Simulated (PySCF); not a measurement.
# I2 with other numerical set-ups

Which parts of the numerical set-up matter for I2? Each run edits the base script.

Method: method and basis as typed in the scripts; program: PySCF 2.14.0.

5 further runs of the same task are left out: 3 for a known fault of the program, 2 that didn't finish.

### Step 1. Starting geometry

I2: 2 atoms, charge 0, spin multiplicity 1.

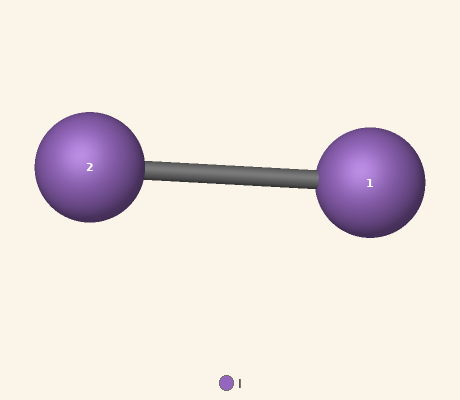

As it starts; iodine purple; atoms are numbered from 1 in the order of the file.

### Step 2. The run that the others are compared with

input.py reads:

```python
from pyscf import gto, scf

mol = gto.M(
    atom='I 0 0 0; I 0 0 3.013',
    basis='def2-svp',
    ecp={'I': 'def2-svp'},
    charge=0,
    spin=0,
    verbose=3,
)
mf = scf.RHF(mol)
mf.kernel()
mf.dip_moment()
print('orbital energies (hartree):', mf.mo_energy[..., max(0, mol.nelec[1]-3):mol.nelec[0]+3].round(4))
```

Command:

```bash
$ OMP_NUM_THREADS=1 python input.py
```

Its log is not repeated here.

In short: E(SCF) = -593.300560 Eh, μ = 0.00 D.

The bond length is a typed value, not an optimised one.

### Step 3. Density fitting weigend

Run 1 changes density fitting: none → weigend.

Changes to input.py since step 2:

```diff
@@ -11,2 +11,3 @@
 mf = scf.RHF(mol)
+mf = mf.density_fit(auxbasis='weigend')
 mf.kernel()
```

Command:

```bash
$ OMP_NUM_THREADS=1 python input.py
```

Output:

```text
converged SCF energy = -586.495635518063
Dipole moment(X, Y, Z, Debye): -0.00000, -0.00000,  0.00000
orbital energies (hartree): [-0.4238 -0.3778 -0.3778 -0.0753  0.3868  0.4519]
```

Run time: 0.68 s. Hardware: 1 thread of Arm Neoverse V2, shared host.

This run: E(SCF) = -586.495636 Eh, μ = 0.00 D.

The weigend set is made for the Coulomb term alone, and here it fits exchange too. Fitting should move the energy by under a millihartree an atom: this set doesn't cover the cores, and the row isn't comparable.

### Step 4. Sbkjc

Run 2 changes basis set: def2-svp → sbkjc. The core potential changes with it: totals don't compare.

Changes to input.py since step 2:

```diff
@@ -4,4 +4,4 @@
     atom='I 0 0 0; I 0 0 3.013',
-    basis='def2-svp',
-    ecp={'I': 'def2-svp'},
+    basis='sbkjc',
+    ecp={'I': 'sbkjc'},
     charge=0,
```

Command:

```bash
$ OMP_NUM_THREADS=1 python input.py
```

Output:

```text
converged SCF energy = -22.4124942949444
Dipole moment(X, Y, Z, Debye):  0.00000, -0.00000,  0.00000
orbital energies (hartree): [-0.4279 -0.3825 -0.3825 -0.0917  0.3062  0.3173]
```

It took 0.53 s on 1 thread of Arm Neoverse V2, shared host.

This run: E(SCF) = -22.412494 Eh, μ = 0.00 D.

### Step 5. All runs together

```
                    run  E(SCF) (hartree)  from base (eV)  functions
                   base       -593.300560               0         52
density fitting weigend       -586.495636       +185.1714         52
                  sbkjc        -22.412494  not comparable         16
```

Wall time on 1 thread of Arm Neoverse V2, shared host, start-up included: base 0.86 s; density fitting weigend 0.68 s; sbkjc 0.53 s.

In words: Total energies from different bases, Hamiltonians or methods carry different errors, so properties are taken as differences within one set-up.
